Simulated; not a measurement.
# Sn wire along [110], 36 atoms a period, H-terminated: bands by functional and under strain

Wanted: the relaxed geometry and the bands of the Sn wire along [110], 36 atoms a period, H-terminated.

Calculated with an electronic-structure code; DFT PBE, plane waves, PAW; relaxation of a wire's period; PAW set soft_1, in the first sound run; inputs show where later runs differ.

## (1) The starting structure

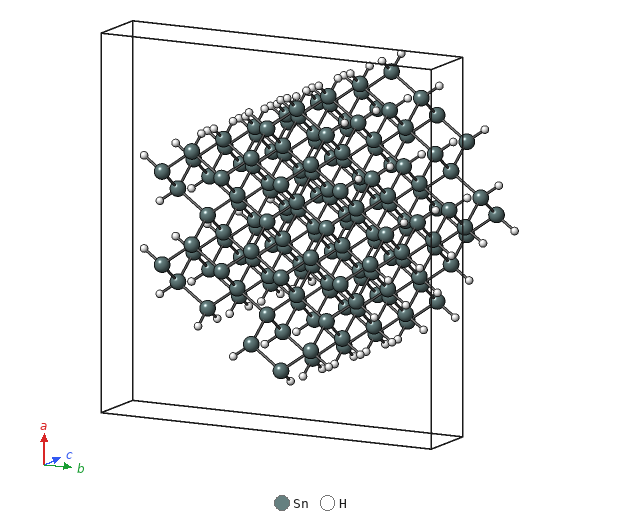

The starting structure, seen at a slant to the c axis (tin teal, hydrogen white). 1×1×4 cells are drawn. Some periodic images of atoms are drawn too.

The cell holds 56 atoms: 36 Sn and 20 H. Cell: a = 27.108 Å, b = 26.116 Å, c = 4.702 Å, α = 90.0°, β = 90.0°, γ = 90.0°. Vacuum lies along a and b. The structure's axis is c.

## (2) Relaxing the period

Band widths follow the bond lengths, so the wire is relaxed first. The atoms and the third cell vector are free; the box across stays fixed as vacuum. A Fermi-Dirac smearing is set since the result may be a metal. The pressure printed is a third of the stress's trace over the whole box, vacuum included; only the stress along the axis is relaxed.

input.yaml

```yaml
crystal:
  lattice:
    - [27.108, 0.0, 0.0]
    - [0.0, 26.116, 0.0]
    - [0.0, 0.0, 4.7022600949]
  atoms:
    - { symbol: Sn, position: [0.162695993, 0.545006479, 0.0] }
    - { symbol: H, position: [0.186752988, 0.689745301, 0.0] }
    - { symbol: Sn, position: [0.224024752, 0.635032901, 0.0] }
    - { symbol: Sn, position: [0.224024752, 0.454980057, 0.0] }
    - { symbol: Sn, position: [0.408011029, 0.545006479, 0.0] }
    - { symbol: Sn, position: [0.408011029, 0.725059324, 0.0] }
    - { symbol: H, position: [0.432068024, 0.869798145, 0.0] }
    - { symbol: Sn, position: [0.469339788, 0.635032901, 0.0] }
    - { symbol: Sn, position: [0.469339788, 0.454980057, 0.0] }
    - { symbol: Sn, position: [0.469339788, 0.815085746, 0.0] }
    - { symbol: Sn, position: [0.653326065, 0.545006479, 0.0] }
    - { symbol: Sn, position: [0.653326065, 0.725059324, 0.0] }
    - { symbol: H, position: [0.690597829, 0.779771723, 0.0] }
    - { symbol: Sn, position: [0.714654824, 0.635032901, 0.0] }
    - { symbol: Sn, position: [0.714654824, 0.454980057, 0.0] }
    - { symbol: H, position: [0.248081747, 0.274927212, 0.196131437] }
    - { symbol: H, position: [0.874584106, 0.545006479, 0.196131437] }
    - { symbol: H, position: [0.125424229, 0.545006479, 0.303868563] }
    - { symbol: H, position: [0.751926588, 0.274927212, 0.303868563] }
    - { symbol: Sn, position: [0.285353511, 0.274927212, 0.5] }
    - { symbol: Sn, position: [0.285353511, 0.635032901, 0.5] }
    - { symbol: Sn, position: [0.285353511, 0.454980057, 0.5] }
    - { symbol: H, position: [0.309410506, 0.13018839, 0.5] }
    - { symbol: H, position: [0.309410506, 0.779771723, 0.5] }
    - { symbol: Sn, position: [0.34668227, 0.184900789, 0.5] }
    - { symbol: Sn, position: [0.34668227, 0.364953634, 0.5] }
    - { symbol: Sn, position: [0.34668227, 0.545006479, 0.5] }
    - { symbol: Sn, position: [0.34668227, 0.725059324, 0.5] }
    - { symbol: Sn, position: [0.530668547, 0.274927212, 0.5] }
    - { symbol: Sn, position: [0.530668547, 0.635032901, 0.5] }
    - { symbol: Sn, position: [0.530668547, 0.454980057, 0.5] }
    - { symbol: Sn, position: [0.530668547, 0.815085746, 0.5] }
    - { symbol: H, position: [0.554725542, 0.13018839, 0.5] }
    - { symbol: H, position: [0.567940311, 0.869798145, 0.5] }
    - { symbol: Sn, position: [0.591997306, 0.184900789, 0.5] }
    - { symbol: Sn, position: [0.591997306, 0.364953634, 0.5] }
    - { symbol: Sn, position: [0.591997306, 0.545006479, 0.5] }
    - { symbol: Sn, position: [0.591997306, 0.725059324, 0.5] }
    - { symbol: Sn, position: [0.775983583, 0.635032901, 0.5] }
    - { symbol: Sn, position: [0.775983583, 0.454980057, 0.5] }
    - { symbol: H, position: [0.813255347, 0.689745301, 0.5] }
    - { symbol: H, position: [0.813255347, 0.400267657, 0.5] }
    - { symbol: Sn, position: [0.837312342, 0.545006479, 0.5] }
    - { symbol: H, position: [0.125424229, 0.545006479, 0.696131437] }
    - { symbol: H, position: [0.751926588, 0.274927212, 0.696131437] }
    - { symbol: H, position: [0.248081747, 0.274927212, 0.803868563] }
    - { symbol: H, position: [0.874584106, 0.545006479, 0.803868563] }
    - { symbol: H, position: [0.186752988, 0.400267657, 0.0] }
    - { symbol: Sn, position: [0.408011029, 0.184900789, 0.0] }
    - { symbol: Sn, position: [0.408011029, 0.364953634, 0.0] }
    - { symbol: H, position: [0.445282793, 0.13018839, 0.0] }
    - { symbol: Sn, position: [0.469339788, 0.274927212, 0.0] }
    - { symbol: Sn, position: [0.653326065, 0.184900789, 0.0] }
    - { symbol: Sn, position: [0.653326065, 0.364953634, 0.0] }
    - { symbol: H, position: [0.690597829, 0.13018839, 0.0] }
    - { symbol: Sn, position: [0.714654824, 0.274927212, 0.0] }
kpoints:
  mp_grid: { grid: [1, 1, 18] }
scf:
  occupations: { method: fermi_dirac, width: 0.05 }
hamiltonian:
  xc: pbe
  pseudopotentials: { kind: paw, paw: { folder: soft_1 } }
relax:
  cell: { fix: [a, b, alpha, beta, gamma] }
  max_steps: 45
  f_tol: 0.03
```

Launch:

```console
$ dft run input.yaml --threads 16 --pin off --max-ram 61440MiB --backend cuda --events-out ev --progress --plain --runs-dir out --max-vram 78GiB
```

Numbers of over 12 decimals in the logs are rounded to 6 here.

Output:

```text
Engine: dft, aarch64-unknown-linux-gnu
Pseudopotentials: kind: paw
Pseudopotential: Sn, paw, valence charge 14, recommended cutoff 420 eV (normal), soft_1/Sn.paw
Pseudopotential: H, paw, valence charge 1, recommended cutoff 420 eV (normal), soft_1/H.paw
Functional definition: PBE
  parameter kappa = 0.804
  parameter beta = 0.066725
  exchange = pbe_x(kappa = kappa, mu = beta*pi^2/3)
  correlation = pbe_c(beta = beta)
[...]
Crystal: 56 atoms, lattice volume = 3328.977 Å³
Basis set: ecut = 420 eV, 64967 PW (Γ), exchange–correlation on 384×360×64 points (8 copies of the dense FFT grid, shifted against one another)
Bands: 318, of which v1, the nominal top of the filled ones, is band 262 counted from 1 (261 counted from 0)
Symmetry: 4 space group operations
Space group: Pma2 (ITA 28), of the structure as read, at distance tolerance 1.5e-4 Å
k-points: 10 of 18
Non-local potential: Sn, projectors of the file, l = 0: 2, l = 1: 2, l = 2: 2, l = 3: 1
Non-local potential: H, projectors of the file, l = 0: 2, l = 1: 1
PAW form: soft (Blöchl's): semilocal exchange-correlation on the pseudo side does not see the compensation charge
PAW one-centre angular grid: Sn, 590 points (default); XC on 64 Gauss nodes
PAW one-centre angular grid: H, 110 points (default); XC on 64 Gauss nodes
Initial density: superposition of atomic densities (neutral atoms: chi_scale 0, normalization atom)
Initial wavefunctions: pseudopotential atomic-orbital guess
[...]
Functional: x = pbe(κ = 0.804, μ = 0.219515), c = pbe(β = 0.066725)
SCF iter   1: F=—  HF=-217188.599111 eV  |F-HF|=—  |Δ(HF+E_count)|=         —  Δρ=2.51e-2  dr2=2.31e1  ethr=3.10e-3  ⟨swp⟩=6.7  Hψ=13091  notcnv=0  defer=160
preconditioner: auto → LDOS  [metal: Δε(μ)=0.038 eV  Ē_g=7.424 eV  σ=0.050 eV  W_gap=0.19  n_scr=478 (ndim 8)  ℏωp=8.2 eV  f_vac=0.512  D(μ)=1.12/eV (n_scr^D=4)  β→1.0]
SCF iter   2: F=—  HF=-217189.203292 eV  |F-HF|=—  |Δ(HF+E_count)|=   6.04e-1  Δρ=1.68e-2  dr2=3.66e1  ethr=3.10e-3  ⟨swp⟩=3.7  Hψ=5590  notcnv=0  defer=437
preconditioner: auto → Resta (q_TF=auto, 2.005 Å⁻¹)  ε∞=2.3  [insulator: Δε(μ)=0.385 eV  Ē_g=7.164 eV  σ=0.050 eV  W_gap=0.96  n_scr=478 (ndim 8)  ℏωp=8.2 eV  f_vac=0.546  D(μ)=0.16/eV (n_scr^D=0)  ε∞_Penn≈2.3  vacuum switching on, ρ_ref=3.7e-3 e/Å³  β→0.5]
SCF iter   3: F=—  HF=-217183.303076 eV  |F-HF|=—  |Δ(HF+E_count)|=    5.90e0  Δρ=5.18e-3  dr2=5.28e0  ethr=3.10e-3  ⟨swp⟩=3.0  Hψ=4620  notcnv=0  defer=377
[...]
SCF iter  14: F=-217182.739108 eV  HF=-217182.739108 eV  |F-HF|=2.81e-8  |Δ(HF+E_count)|=   1.73e-7  Δρ=5.55e-7  dr2=6.98e-8  ethr=1.91e-11  ⟨swp⟩=5.0  Hψ=9480  notcnv=0
SCF 1 converged in 14 iterations: F = -217182.739108 eV  dr2 = 6.98e-8
  greatest PAW one-centre occupation: 0.991 electrons in one spin orbital (limit 2), on the Sn atom at site 42 (counted from 0), in its partial waves of l = 2
relax step   1: F+E_penalty+E_count = -217182.73910801 eV  Δ(F+E_penalty+E_count) = +0.000e0 eV  max|allowed force component| = 2.013e-1 eV/Å  Δτ_max = 0.0000 Å  P = -0.254 GPa  Ω = 3328.977 Å³  fix = [a, b, alpha, beta, gamma]  reactions: a -0.313, b -0.361 GPa  (14 SCF iters, dr2 threshold 1.00e-7 eV, accepted)
[...]
Crystal: 56 atoms, lattice volume = 3346.115 Å³
Basis set: ecut = 420 eV, 65299 PW (Γ), exchange–correlation on 384×360×64 points (8 copies of the dense FFT grid, shifted against one another)
[...]
iter 1 solved again at ethr=2.01e-4 eV; its pass at ethr=3.10e-3 eV (dr2=1.06e0 eV) is discarded
[...]
SCF iter  11: F=-217182.251425 eV  HF=-217182.251425 eV  |F-HF|=5.47e-8  |Δ(HF+E_count)|=   3.24e-7  Δρ=2.81e-6  dr2=3.79e-7  ethr=4.83e-10  ⟨swp⟩=3.1  Hψ=9783  notcnv=0
SCF 2 converged in 11 iterations: F = -217182.251425 eV  dr2 = 3.79e-7
  greatest PAW one-centre occupation: 0.991 electrons in one spin orbital (limit 2), on the Sn atom at site 36 (counted from 0), in its partial waves of l = 2
relax step   2: F+E_penalty+E_count = -217182.25142486 eV  Δ(F+E_penalty+E_count) = +4.877e-1 eV  max|allowed force component| = 1.012e0 eV/Å  Δτ_max = 0.1948 Å  P = +0.294 GPa  Ω = 3346.115 Å³  energy of the carried Pulay correction = -1.250e-3 eV  fix = [a, b, alpha, beta, gamma]  (11 SCF iters, dr2 threshold 2.53e-6 eV, rejected (line search))
[...]
relax step   3: F+E_penalty+E_count = -217182.87130463 eV  Δ(F+E_penalty+E_count) = -1.322e-1 eV  max|allowed force component| = 7.523e-2 eV/Å  Δτ_max = 0.0814 Å  P = -0.065 GPa  Ω = 3347.913 Å³  energy of the carried Pulay correction = -1.381e-3 eV  fix = [a, b, alpha, beta, gamma]  reactions: a -0.081, b -0.101 GPa  (16 SCF iters, accepted)
[...]
relax step   4: F+E_penalty+E_count = -217182.87719499 eV  Δ(F+E_penalty+E_count) = -5.890e-3 eV  max|allowed force component| = 1.155e-2 eV/Å  Δτ_max = 0.0252 Å  P = -0.019 GPa  Ω = 3348.575 Å³  energy of the carried Pulay correction = -1.429e-3 eV  fix = [a, b, alpha, beta, gamma]  reactions: a -0.023, b -0.012 GPa  (9 SCF iters, dr2 threshold 3.54e-7 eV, accepted)
[...]
relax step   5: F+E_penalty+E_count = -217182.87871108 eV  Δ(F+E_penalty+E_count) = -1.516e-3 eV  max|allowed force component| = 1.155e-2 eV/Å  Δτ_max = 0.0000 Å  P = -0.018 GPa  Ω = 3348.575 Å³  fix = [a, b, alpha, beta, gamma]  reactions: a -0.022, b -0.012 GPa  stress off target by 1.98e-2 GPa on what of the cell is left free  SCF on the basis re-selected at this cell (its energy is not comparable with the rows above)  (8 SCF iters)
[...]
- [27.108, 0.0, 0.0]
    - [0.0, 26.116, 0.0]
    - [0.0, 0.0, 4.729942]
  atoms:
    - { symbol: Sn, position: [0.164930, 0.544811, 0] }
    - { symbol: H, position: [0.189404, 0.687639, 0] }
    - { symbol: Sn, position: [0.226261, 0.632907, 0] }
    - { symbol: Sn, position: [0.226479, 0.456847, 0] }
    - { symbol: Sn, position: [0.408148, 0.545024, 0] }
    - { symbol: Sn, position: [0.408507, 0.724395, 0] }
    - { symbol: H, position: [0.433224, 0.867171, 0] }
    - { symbol: Sn, position: [0.469517, 0.634803, 0] }
    - { symbol: Sn, position: [0.469518, 0.455218, 0] }
    - { symbol: Sn, position: [0.470493, 0.812737, 0] }
    - { symbol: Sn, position: [0.652779, 0.544936, 0] }
    - { symbol: Sn, position: [0.651368, 0.722550, 0] }
    - { symbol: H, position: [0.688641, 0.777069, 0] }
    - { symbol: Sn, position: [0.713911, 0.634462, 0] }
    - { symbol: Sn, position: [0.713599, 0.455092, 0] }
    - { symbol: H, position: [0.249819, 0.275315, 0.206490] }
    - { symbol: H, position: [0.873136, 0.544785, 0.205797] }
    - { symbol: H, position: [0.126873, 0.544785, 0.294203] }
    - { symbol: H, position: [0.750189, 0.275315, 0.293510] }
    - { symbol: Sn, position: [0.287980, 0.275301, 0.500000] }
    - { symbol: Sn, position: [0.286097, 0.634462, 0.500000] }
    - { symbol: Sn, position: [0.286409, 0.455092, 0.500000] }
    - { symbol: H, position: [0.311302, 0.132486, 0.500000] }
    - { symbol: H, position: [0.311368, 0.777069, 0.500000] }
    - { symbol: Sn, position: [0.348533, 0.186891, 0.500000] }
    - { symbol: Sn, position: [0.347524, 0.365357, 0.500000] }
    - { symbol: Sn, position: [0.347229, 0.544936, 0.500000] }
    - { symbol: Sn, position: [0.348640, 0.722550, 0.500000] }
    - { symbol: Sn, position: [0.530386, 0.275720, 0.500000] }
    - { symbol: Sn, position: [0.530491, 0.634803, 0.500000] }
    - { symbol: Sn, position: [0.530490, 0.455218, 0.500000] }
    - { symbol: Sn, position: [0.529515, 0.812737, 0.500000] }
    - { symbol: H, position: [0.555665, 0.133008, 0.500000] }
    - { symbol: H, position: [0.566784, 0.867171, 0.500000] }
    - { symbol: Sn, position: [0.592724, 0.187481, 0.500000] }
    - { symbol: Sn, position: [0.591664, 0.365449, 0.500000] }
    - { symbol: Sn, position: [0.591860, 0.545024, 0.500000] }
    - { symbol: Sn, position: [0.591501, 0.724395, 0.500000] }
    - { symbol: Sn, position: [0.773747, 0.632907, 0.500000] }
    - { symbol: Sn, position: [0.773530, 0.456847, 0.500000] }
    - { symbol: H, position: [0.810604, 0.687639, 0.500000] }
    - { symbol: H, position: [0.810385, 0.402101, 0.500000] }
    - { symbol: Sn, position: [0.835079, 0.544811, 0.500000] }
    - { symbol: H, position: [0.126873, 0.544785, 0.705797] }
    - { symbol: H, position: [0.750189, 0.275315, 0.706490] }
    - { symbol: H, position: [0.249819, 0.275315, 0.793510] }
    - { symbol: H, position: [0.873136, 0.544785, 0.794203] }
    - { symbol: H, position: [0.189624, 0.402101, 0] }
    - { symbol: Sn, position: [0.407284, 0.187481, 0] }
    - { symbol: Sn, position: [0.408344, 0.365449, 0] }
    - { symbol: H, position: [0.444343, 0.133008, 0] }
    - { symbol: Sn, position: [0.469623, 0.275720, 0] }
    - { symbol: Sn, position: [0.651475, 0.186891, 0] }
    - { symbol: Sn, position: [0.652484, 0.365357, 0] }
    - { symbol: H, position: [0.688707, 0.132486, 0] }
    - { symbol: Sn, position: [0.712028, 0.275301, 0] }
```

Wall time 24 s (1 × NVIDIA GB200 with 16 threads of Arm Neoverse V2, shared host); peak memory 1.9 GiB; 2.7 min of CPU time.

Relaxation path:

| step | energy less that of the first step (eV) | largest force component (eV/Å) | pressure (GPa) | volume (Å³) |
| --- | --- | --- | --- | --- |
| 1 | 0.0000 | 0.2013 | -0.25 | 3328.98 |
| 2 | 0.4877 | 1.0115 | 0.29 | 3346.11 |
| 3 | -0.1322 | 0.0752 | -0.06 | 3347.91 |
| 4 | -0.1381 | 0.0115 | -0.02 | 3348.57 |
| 5 | -0.1396 | 0.0115 | -0.02 | 3348.57 |

Relaxation step 2 was tried and not accepted.

Forces are held to the 4 operations that the run works with; a distortion that breaks them can't arise in this run.

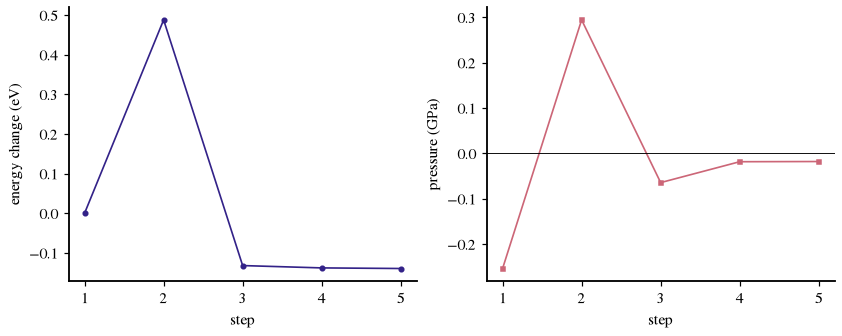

Energy and pressure along the relaxation.

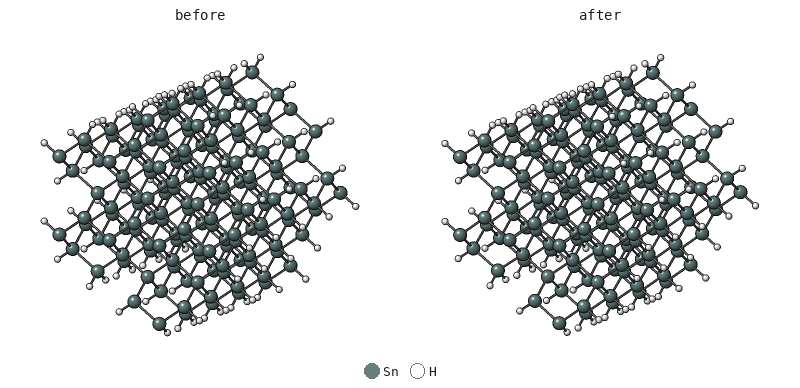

The structure before and after the relaxation, drawn at the same scale.

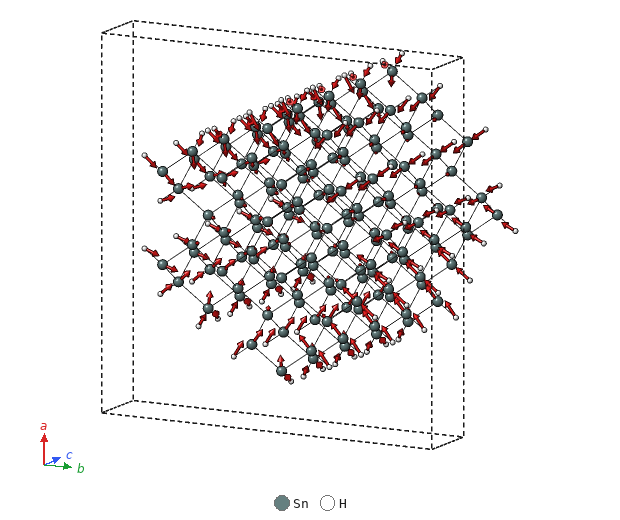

Displacements in the relaxation, exaggerated, measured against the changing cell; the longest in the cell stands for 0.09 Å. 1×1×4 cells are drawn. Some periodic images of atoms are drawn too.

| cell as run | before | after | change |
| --- | --- | --- | --- |
| c (Å) | 4.702 | 4.730 | +0.6 % |

The atoms that moved most (Å, along periodic axes as changes of fractional coordinates times the final cell, across vacuum about the mean position):

| atom | dx | dy | dz | length |
| --- | --- | --- | --- | --- |
| H42 | -0.078 | 0.048 | 0.000 | 0.091 |
| H48 | 0.078 | 0.048 | 0.000 | 0.091 |
| H41 | -0.072 | -0.055 | 0.000 | 0.091 |
| H2 | 0.072 | -0.055 | 0.000 | 0.091 |
| H13 | -0.053 | -0.071 | 0.000 | 0.088 |
| H24 | 0.053 | -0.071 | 0.000 | 0.088 |
| Sn28 | 0.053 | -0.066 | 0.000 | 0.084 |
| Sn12 | -0.053 | -0.066 | 0.000 | 0.084 |

This step gave:

- energy at zero smearing: -217182.8781 eV
- cell length along the wire: 4.730 Å

The cell's length comes to 4.730 Å with spin left out.

[end of part 1 of 3]

[Logs are printed without paths, hosts, clocks, repeated set-up lines and the standing remarks that a program may print on its own settings, such as how far it seeks lower states.]

[Hosts, paths, dates, database ids (printed as entryN), source tags and the programs' standing remarks are cut or masked in the printed files.]
